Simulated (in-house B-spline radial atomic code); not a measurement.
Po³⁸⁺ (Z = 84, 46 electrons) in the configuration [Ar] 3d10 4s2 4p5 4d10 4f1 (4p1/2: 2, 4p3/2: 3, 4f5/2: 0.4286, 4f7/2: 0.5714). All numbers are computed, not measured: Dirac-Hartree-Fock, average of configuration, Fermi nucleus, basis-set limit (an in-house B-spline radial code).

```
Z = 84
electrons = 46.0
configuration = 1s2 2s2 2p6 3s2 3p6 3d10 4s2 4p-2 4p+3 4d10 4f1
hamiltonian = dirac
method = hf
spin_polarised = False
nucleus = fermi
rms_radius = 5.5628
mass_number = 209
atomic_mass = 208.982430361
speed_of_light = 137.035999084
```

Wanted: the number of electrons inside radius r (solid) and the radial density 4πr²ρ (dashed).

The count levels off at 46 electrons. Half of them lie within 0.173 bohr, 90 % within 0.441 bohr and 99 % within 0.629 bohr. The radial density has minima at 0.021, 0.085 and 0.25 bohr, where the count stands at 2.0, 11.1 and 29.3; these part the shells that the density resolves.

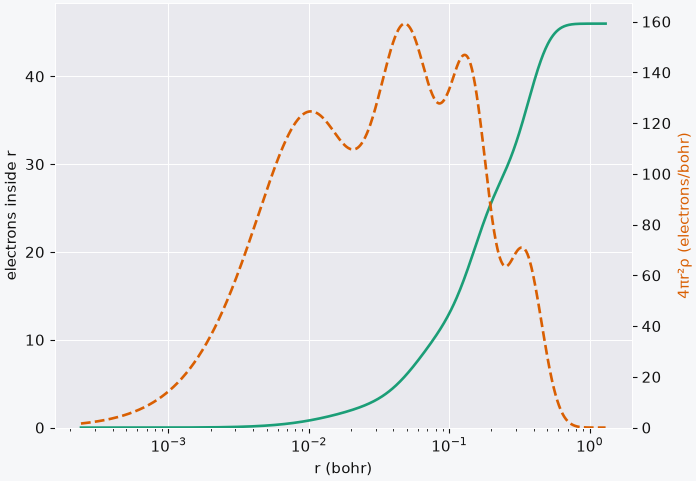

Cost: the run behind this needed 0.73 s of wall time on one thread (processor not recorded).
